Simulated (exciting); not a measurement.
# Core excitons at the N K edge of Be3N2, part 2 of 3

How far do the exchange and direct terms reshape the N K edge of Be3N2?

exciting sodium; X-ray absorption, core-level Bethe-Salpeter equation, exchange and statically screened direct term, Tamm-Dancoff, all-electron LAPW+lo LDA.

So far: Set-up; The self-consistent potential; A richer basis for the empty states.

### 4. Screening, kernels and BSE for N atom 3

The absorber has 6 Be at 1.81 Å (distorted octahedral, site symmetry -3m).

Contents of input.xml:

```
<input>
  <title>Be3N2</title>
  <structure speciespath="." autormt="false" epslat="1.0e-5">
    <crystal>
      <basevect>5.3699954708 0.0000000000 0.0000000000</basevect>
      <basevect>-2.6849977355 4.6505524959 0.0000000000</basevect>
      <basevect>0.0000000000 0.0000000000 18.4188600858</basevect>
    </crystal>
    <species speciesfile="N.xml" rmt="1.504">
      <atom coord="0.6666666667 0.3333333333 0.7500000000"/>
      <atom coord="0.3333333333 0.6666666667 0.2500000000"/>
      <atom coord="0.0000000000 0.0000000000 0.5000000000"/>
      <atom coord="0.0000000000 0.0000000000 0.0000000000"/>
    </species>
    <species speciesfile="Be.xml" rmt="1.504">
      <atom coord="0.0000000000 0.0000000000 0.7500000000"/>
      <atom coord="0.0000000000 0.0000000000 0.2500000000"/>
      <atom coord="0.3333333333 0.6666666667 0.4215140300"/>
      <atom coord="0.6666666667 0.3333333333 0.9215140300"/>
      <atom coord="0.6666666667 0.3333333333 0.5784859700"/>
      <atom coord="0.3333333333 0.6666666667 0.0784859700"/>
    </species>
  </structure>
  <groundstate do="skip" xctype="LDA_PW" ngridk="6 6 2" rgkmax="6.5" gmaxvr="14" nempty="8" swidth="0.001" maxscl="100" epsengy="1e-5"/>
  <xs xstype="BSE" ngridk="6 6 1" ngridq="6 6 1" vkloff="0.097 0.273 0.493" rgkmax="6.5" nempty="29" gqmax="3" lmaxapwwf="5" lmaxemat="2" broad="0.01654" tevout="true">
    <energywindow intv="13.336 14.953" points="439"/>
    <screening screentype="full" nempty="50"/>
    <BSE xas="true" xasspecies="1" xasatom="3" xasedge="K" bsetype="singlet" nstlxas="1 25"/>
    <qpointset>
      <qpoint>0 0 0</qpoint>
    </qpointset>
    <plan>
      <doonly task="xsgeneigvec"/>
      <doonly task="writepmatxs"/>
      <doonly task="scrgeneigvec"/>
      <doonly task="scrwritepmat"/>
      <doonly task="screen"/>
      <doonly task="scrcoulint"/>
      <doonly task="exccoulint"/>
    </plan>
  </xs>
</input>
```

Contents of input.xml for the last start (plan only):

```
  <plan>
    <doonly task="bse"/>
  </plan>
```

Started as:

```console
> OMP_NUM_THREADS=1 mpirun -n 4 exciting
> OMP_NUM_THREADS=4 exciting
```

Numbers of over 12 decimals in the logs are rounded to 6 here.

Output:

```text
| EXCITING SODIUM started for task xsgeneigvec ( 301)                          =
One-shot GS runs for BSE calculations
One-shot GS runs for k+qmt/2 grids
Info(xsgeneigvec): Generating eigenvectors for Q-point      1
Info(xsgeneigvec): Generation of eigenvectors finished
| EXCITING SODIUM started for task writepmatxs ( 320)                          =
Info(writepmatxs): Momentum matrix elements finished
| EXCITING SODIUM started for task scrgeneigvec ( 401)                         =
One-shot GS runs for BSE calculations
One-shot GS runs for k+qmt/2 grids
Info(xsgeneigvec): Generating eigenvectors for Q-point      1
Using screening GS parameters.
Info(xsgeneigvec): Generation of eigenvectors finished
| EXCITING SODIUM started for task scrwritepmat ( 420)                         =
Info(writepmatxs): Momentum matrix elements finished
Info(scrwritepmat): Momentum matrix elements for screening finished
| EXCITING SODIUM started for task screen ( 430)                               =
Info(screenlauncher): Calculating screening for unshifted q-grid.
Info(screenlauncher): Number of q points:       7
Info(screenlauncher): lowest (partially)  unoccupied state:     17
Info(screenlauncher): highest (partially) occupied state  :     16
Info(screenlauncher): number of occupied states considered:   16
Info(screenlauncher): number of unoccupied states considered:   51
Info(screenlauncher): Starting loop over q-points
Info(screenlauncher): Screening for unshifted q-grid finished
Info(screenlauncher): Screening finished
| EXCITING SODIUM started for task scrcoulint ( 440)                           =
Info(scrcoulintlauncher): Setting up screened Coulomb interaction matrix W.
Info(scrcoulintlauncher): Using momentum transfer vectors from list :   1 to  1
Info(scrcoulintlauncher): Calculating screened Coulomb interaction matrix W
Info(scrcoulintlauncher): Momentum transfer list index: iqmt=  1
Info(scrcoulintlauncher): Momentum transfer: vqmtl=   0.000   0.000   0.000
Info(scrcoulintlauncher): Calculating RR block of W
Info(scrcoulint): Inspecting occupations...
Info(setranges_modxs): Number of non-reduced k-points:       36
Info(setranges_modxs): Number of states considered:       46
Info(setranges_modxs): Number of (partially) occupied states:        2
Info(setranges_modxs): Highest (partially) occupied states:       16
Info(setranges_modxs): Number of (partially) unoccupied states:       30
Info(setranges_modxs): Lowest (partially) unoccupied states:       17
Info(scrcoulint): Selecting transitions...
Info(select_transitions): Inspecting transitions in the  band interval:
  lowest occupied state:   1
  highest occupied state:   2
  lowest unoccupied state:  17
  highest unoccupied state:  41
  Opening gap with a scissor of:      0.000/H      0.000/eV
Info(select_transitions): Number of participating transitions:    1800
Info(scrcoulint): Size of file SCCLI will be about     0.024810 GB
Info(scrcoulint): Using q-grid
Info(scrcoulint): Number of reduced q-points:      7
Info(scrcoulint): Number of non-reduced q-points:     36
Info(scrcoulint): Calculating W(G1,G2,qr) fourier coefficients
Info(scrcoulint): Calculating W matrix elements
Info(scrcoulintlauncher): Screened coulomb interaction finished for iqmt=   1
| EXCITING SODIUM started for task exccoulint ( 441)                           =
Info(exccoulintlauncher): Setting up exchange interaction matrix V.
Info(exccoulintlauncher): Using momentum transfer vectors from list :   1 to  1
Info(exccoulintlauncher):Calculating exchange interaction matrix V
Info(exccoulintlauncher): Momentum transfer list index: iqmt=  1
Info(exccoulintlauncher): Momentum transfer: vqmtl=   0.000   0.000   0.000
Info(exccoulintlauncher): Calculating RR block of V
Info(exccoulint): Inspecting occupations...
Info(setranges_modxs): Number of non-reduced k-points:       36
Info(setranges_modxs): Number of states considered:       46
Info(setranges_modxs): Number of (partially) occupied states:        2
Info(setranges_modxs): Highest (partially) occupied states:       16
Info(setranges_modxs): Number of (partially) unoccupied states:       30
Info(setranges_modxs): Lowest (partially) unoccupied states:       17
Info(exccoulint): Selecting transitions...
Info(select_transitions): Inspecting transitions in the  band interval:
  lowest occupied state:   1
  highest occupied state:   2
  lowest unoccupied state:  17
  highest unoccupied state:  41
  Opening gap with a scissor of:      0.000/H      0.000/eV
Info(select_transitions): Number of participating transitions:    1800
Info(exccoulint): Size of file EXCLI will be about     0.024810 GB
Info(exccoulint): Generating plane wave matrix elements for momentum transfer iqmt=   1
  Timing (in seconds)	   :     174.821
Info(exccoulint): Generating V matrix elements
Info(exccoulint): Zeroing Coulomb potential at G+qmt index:  1
Info(exccoulintlauncher): Exchange interaction finished for iqmt=   1
| EXCITING SODIUM started for task bse ( 445)                                  =
Info(bselauncher): Init time:    0.391364
Info(bselauncher): Setting up and diagonalizing BSE Hamiltonian.
Info(bselauncher): Using momentum transfer vectors from list :   1 to  1
Info(bselauncher): Distributing qmt-points over   1 processes.
Info(bselauncher): BSE type: singlet
Info(bselauncher): Momentum transfer list index: iqmt=  1
Info(bselauncher): Momentum transfer: vqmtl=   0.000   0.000   0.000
Info(bse): Inspecting occupations...
Info(setranges_modxs): Number of non-reduced k-points:       36
Info(setranges_modxs): Number of states considered:       46
Info(setranges_modxs): Number of (partially) occupied states:        2
Info(setranges_modxs): Highest (partially) occupied states:       16
Info(setranges_modxs): Number of (partially) unoccupied states:       30
Info(setranges_modxs): Lowest (partially) unoccupied states:       17
Info(select_transitions): Inspecting transitions in the  band interval:
  lowest occupied state:   1
  highest occupied state:   2
  lowest unoccupied state:  17
  highest unoccupied state:  41
  Opening gap with a scissor of:      0.000/H      0.000/eV
Info(select_transitions): Number of participating transitions:    1800
Info(bse): Selecting transitions...
Info(bse):bsegap (eV):   376.155339
Info(bse): Assembling BSE matrix
  RR/RA blocks of global BSE-Hamiltonian:
  Size of the Hamiltonian:    1800
  Number of k-points:      36
  Distributing matrix to   1 processes
  Local matrix shape   1800 x  1800
Info(bse): max local RAM needed for BSE matrices ~     0.048280 GB
Info(setup_bse_block): Setting up RR part of hamiltonian
Info(setup_bse_block): Singlet spin state
Info(bse): Diagonalizing RR Hamiltonian (TDA)
Info(bse): Invoking Lapack routine ZHEEVR
      1800 eigen solutions found in the interval:
         i1=       1 i2=    1800
Info(bse): Writing excition energies and oscillator strengths to text file.
Info(makespectrum_dist): Making spectrum using formula for coupling with time reversed AR basis.
Info(makespectrum_dist): Using formalism for vanishing momentum transfer.
Info(writederived): Writing quantities derived from the macroscopic dielectric function.
Info(bselauncher): Spectrum finished for iqmt=  1
Info(bselauncher): All done for BSE type singlet
```

Run time: 6.6 min. Hardware: 4 MPI ranks of Arm Neoverse V1, shared host.

Wall time by task: xsgeneigvec 11 s, writepmatxs 5.9 s, scrgeneigvec 11 s, scrwritepmat 5.2 s, screen 65 s, scrcoulint 1.9 min, exccoulint 3 min, bse 3.4 s.

The N K spectrum of N atom 3 (energy from the Kohn–Sham onset, core level to the lowest empty state found on the meshes used, 374.90 eV; the ground-state mesh sets it, and the shifted mesh has its lowest transition 1.25 eV above it; Im ε scaled to the maximum of the singlet run; cut below the end of the band set):

```tsv
E (eV)	isotropic	ε ⊥ c	ε ∥ c
-4.0	0.03	0.02	0.03
-3.0	0.04	0.03	0.05
-2.0	0.06	0.05	0.09
-1.0	0.12	0.08	0.20
0.0	0.44	0.20	0.93
1.0	1.03	0.87	1.34
2.0	0.91	0.89	0.95
3.0	1.18	1.32	0.91
4.0	0.90	1.10	0.51
5.0	0.93	1.01	0.79
6.0	0.87	0.95	0.72
7.0	0.86	0.87	0.86
8.0	0.60	0.76	0.29
9.0	0.51	0.67	0.20
10.0	0.42	0.55	0.17
11.0	0.27	0.34	0.12
12.0	0.20	0.20	0.21
13.0	0.21	0.14	0.34
```

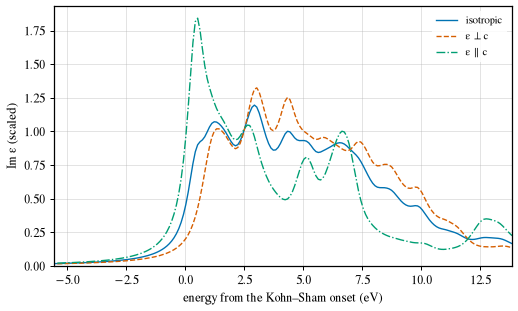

The N K edge of N atom 3.

Maxima (height): 1.2 eV (1.07), 2.9 eV (1.20), 4.3 eV (1.00), 6.5 eV (0.92) and 12.7 eV (0.21).

The Hamiltonian has 1800 rows. The lowest groups of eigenvalues and the brightest ones, on the scale above (the program counts from the shifted mesh's onset, 1.25 eV higher). Core spinors bring spin-forbidden partners, so dark means forbidden by spin or by symmetry, and the shifted mesh splits states that symmetry would keep together:

```tsv
energy (eV)	states within 10 meV	relative strength
0.085	1	dark
0.103	1	0.0051
0.399	1	dark
0.451	1	1.00
0.521	2	0.0087
0.560	2	0.0018
0.987	2	0.16
2.703	1	0.25
2.928	3	0.16
3.011	2	0.16
4.299	1	0.34
4.382	1	0.40
```

### 5. Screening, kernels and BSE for N atom 1

The absorber has 3 Be at 1.64 Å and 2 Be at 1.67 Å (trigonal bipyramidal, site symmetry -6m2). The screening of the first site is kept.

Changes to input.xml since step 4:

```diff
@@ -25,5 +25,5 @@
   <xs xstype="BSE" ngridk="6 6 1" ngridq="6 6 1" vkloff="0.097 0.273 0.493" rgkmax="6.5" nempty="29" gqmax="3" lmaxapwwf="5" lmaxemat="2" broad="0.01654" tevout="true">
-    <energywindow intv="13.336 14.953" points="439"/>
+    <energywindow intv="13.289 14.906" points="439"/>
     <screening screentype="full" nempty="50"/>
-    <BSE xas="true" xasspecies="1" xasatom="3" xasedge="K" bsetype="singlet" nstlxas="1 25"/>
+    <BSE xas="true" xasspecies="1" xasatom="1" xasedge="K" bsetype="singlet" nstlxas="1 25"/>
     <qpointset>
@@ -32,7 +32,3 @@
     <plan>
-      <doonly task="xsgeneigvec"/>
       <doonly task="writepmatxs"/>
-      <doonly task="scrgeneigvec"/>
-      <doonly task="scrwritepmat"/>
-      <doonly task="screen"/>
       <doonly task="scrcoulint"/>
```

Contents of input.xml for the last start (plan only):

```
  <plan>
    <doonly task="bse"/>
  </plan>
```

Output:

```text
| EXCITING SODIUM started for task writepmatxs ( 320)                          =
Info(writepmatxs): Momentum matrix elements finished
| EXCITING SODIUM started for task scrcoulint ( 440)                           =
Info(scrcoulintlauncher): Setting up screened Coulomb interaction matrix W.
Info(scrcoulintlauncher): Using momentum transfer vectors from list :   1 to  1
Info(scrcoulintlauncher): Calculating screened Coulomb interaction matrix W
Info(scrcoulintlauncher): Momentum transfer list index: iqmt=  1
[...]
Info(setup_bse_block): Setting up RR part of hamiltonian
Info(setup_bse_block): Singlet spin state
Info(bse): Diagonalizing RR Hamiltonian (TDA)
Info(bse): Invoking Lapack routine ZHEEVR
      1800 eigen solutions found in the interval:
         i1=       1 i2=    1800
Info(bse): Writing excition energies and oscillator strengths to text file.
Info(makespectrum_dist): Making spectrum using formula for coupling with time reversed AR basis.
Info(makespectrum_dist): Using formalism for vanishing momentum transfer.
Info(writederived): Writing quantities derived from the macroscopic dielectric function.
Info(bselauncher): Spectrum finished for iqmt=  1
Info(bselauncher): All done for BSE type singlet
```

Wall time 5.1 min (4 MPI ranks).

The N K spectrum of N atom 1 (energy from the Kohn–Sham onset, core level to the lowest empty state found on the meshes used, 373.61 eV; the ground-state mesh sets it, and the shifted mesh has its lowest transition 1.25 eV above it; Im ε scaled to the maximum of the singlet run; cut below the end of the band set):

```tsv
E (eV)	isotropic	ε ⊥ c	ε ∥ c
-3.0	0.02	0.02	0.03
-2.0	0.04	0.03	0.05
-1.0	0.06	0.05	0.08
0.0	0.18	0.15	0.22
1.0	0.57	0.39	0.93
2.0	0.68	0.43	1.17
3.0	0.65	0.61	0.72
4.0	0.61	0.68	0.47
5.0	0.68	0.64	0.76
6.0	1.00	1.06	0.87
7.0	0.91	1.11	0.51
8.0	0.59	0.65	0.46
9.0	0.50	0.53	0.45
10.0	0.55	0.55	0.57
11.0	0.42	0.36	0.54
12.0	0.32	0.29	0.39
13.0	0.32	0.30	0.37
```

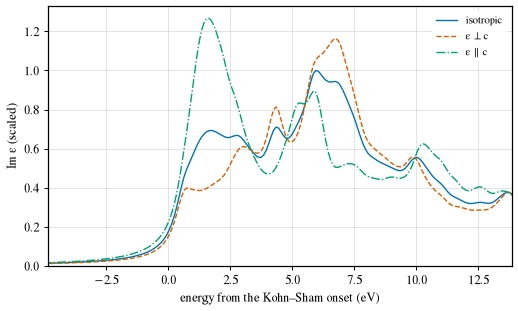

The N K edge of N atom 1.

Maxima (height): 1.7 eV (0.69), 4.3 eV (0.71), 5.9 eV (1.00) and 10.0 eV (0.55).

The Hamiltonian has 1800 rows. The lowest groups of eigenvalues and the brightest ones, on the scale above (the program counts from the shifted mesh's onset, 1.25 eV higher). Core spinors bring spin-forbidden partners, so dark means forbidden by spin or by symmetry, and the shifted mesh splits states that symmetry would keep together:

```tsv
energy (eV)	states within 10 meV	relative strength
0.491	2	0.028
0.516	2	0.022
0.607	2	0.70
0.642	3	0.58
0.655	1	0.59
0.711	2	0.14
4.268	1	1.00
4.398	2	1.00
5.734	2	0.83
5.792	1	0.75
5.891	2	0.71
6.829	4	0.82
9.786	1	0.72
```

### 6. Independent particles

Changes to input.xml since step 5:

```diff
@@ -27,3 +27,3 @@
     <screening screentype="full" nempty="50"/>
-    <BSE xas="true" xasspecies="1" xasatom="1" xasedge="K" bsetype="singlet" nstlxas="1 25"/>
+    <BSE xas="true" xasspecies="1" xasatom="1" xasedge="K" bsetype="IP" nstlxas="1 25"/>
     <qpointset>
@@ -32,5 +32,3 @@
     <plan>
-      <doonly task="writepmatxs"/>
-      <doonly task="scrcoulint"/>
-      <doonly task="exccoulint"/>
+      <doonly task="bse"/>
     </plan>
```

Started as:

```console
> OMP_NUM_THREADS=4 exciting
```

Output:

```text
| EXCITING SODIUM started for task bse ( 445)                                  =
Info(bselauncher): Init time:    0.391603
Info(bselauncher): Setting up and diagonalizing BSE Hamiltonian.
Info(bselauncher): Using momentum transfer vectors from list :   1 to  1
Info(bselauncher): Distributing qmt-points over   1 processes.
Info(bselauncher): BSE type: IP
Info(bselauncher): Momentum transfer list index: iqmt=  1
Info(bselauncher): Momentum transfer: vqmtl=   0.000   0.000   0.000
Info(bse): Inspecting occupations...
Info(setranges_modxs): Number of non-reduced k-points:       36
[...]
highest unoccupied state:  41
  Opening gap with a scissor of:      0.000/H      0.000/eV
Info(select_transitions): Number of participating transitions:    1800
Info(bse): Selecting transitions...
Info(bse):bsegap (eV):   374.862819
Info(bse): IP requested, nothing much to do
Info(bse): Writing excition energies and oscillator strengths to text file.
Info(makespectrum_dist): Making spectrum using formula for coupling with time reversed AR basis.
Info(makespectrum_dist): Using formalism for vanishing momentum transfer.
Info(writederived): Writing quantities derived from the macroscopic dielectric function.
Info(bselauncher): Spectrum finished for iqmt=  1
Info(bselauncher): All done for BSE type IP
```

Wall time 1.5 s (4 threads).

Maxima (height): 4.0 eV (0.35), 5.3 eV (0.34), 7.2 eV (0.55), 9.1 eV (0.76) and 11.2 eV (0.89). The spectrum differs from the singlet run by 65 % r.m.s. Moving the earlier curve by +5.1 eV leaves 27 %. The highest maximum lies at 11.2 eV (0.89), against 5.9 eV (1.00).

### 7. Exchange alone

Changes to input.xml since step 6:

```diff
@@ -27,3 +27,3 @@
     <screening screentype="full" nempty="50"/>
-    <BSE xas="true" xasspecies="1" xasatom="1" xasedge="K" bsetype="IP" nstlxas="1 25"/>
+    <BSE xas="true" xasspecies="1" xasatom="1" xasedge="K" bsetype="RPA" nstlxas="1 25"/>
     <qpointset>
```

Started as:

```console
> OMP_NUM_THREADS=4 exciting
```

Output:

```text
| EXCITING SODIUM started for task bse ( 445)                                  =
Info(bselauncher): Init time:    0.393616
Info(bselauncher): Setting up and diagonalizing BSE Hamiltonian.
Info(bselauncher): Using momentum transfer vectors from list :   1 to  1
Info(bselauncher): Distributing qmt-points over   1 processes.
Info(bselauncher): BSE type: RPA
Info(bselauncher): Momentum transfer list index: iqmt=  1
Info(bselauncher): Momentum transfer: vqmtl=   0.000   0.000   0.000
Info(bse): Inspecting occupations...
Info(setranges_modxs): Number of non-reduced k-points:       36
[...]
Info(setup_bse_block): Setting up RR part of hamiltonian
Info(setup_bse_block): Using RPA approximation
Info(bse): Diagonalizing RR Hamiltonian (TDA)
Info(bse): Invoking Lapack routine ZHEEVR
      1800 eigen solutions found in the interval:
         i1=       1 i2=    1800
Info(bse): Writing excition energies and oscillator strengths to text file.
Info(makespectrum_dist): Making spectrum using formula for coupling with time reversed AR basis.
Info(makespectrum_dist): Using formalism for vanishing momentum transfer.
Info(writederived): Writing quantities derived from the macroscopic dielectric function.
Info(bselauncher): Spectrum finished for iqmt=  1
Info(bselauncher): All done for BSE type RPA
```

Wall time 4.5 s (4 threads).

Maxima (height): 4.0 eV (0.33), 5.4 eV (0.32), 7.2 eV (0.51), 9.1 eV (0.73) and 11.2 eV (0.88). The spectrum differs from the independent-particle run by 4 % r.m.s.

[end of part 2 of 3]

[Banner, clock and machine lines of the logs are left out without a mark of their own.]

[Logs are printed without paths, hosts, clocks, repeated set-up lines and the standing remarks that a program may print on its own settings, such as how far it seeks lower states.]

[Hosts, paths, dates, database ids (printed as entryN), source tags and the programs' standing remarks are cut or masked in the printed files.]
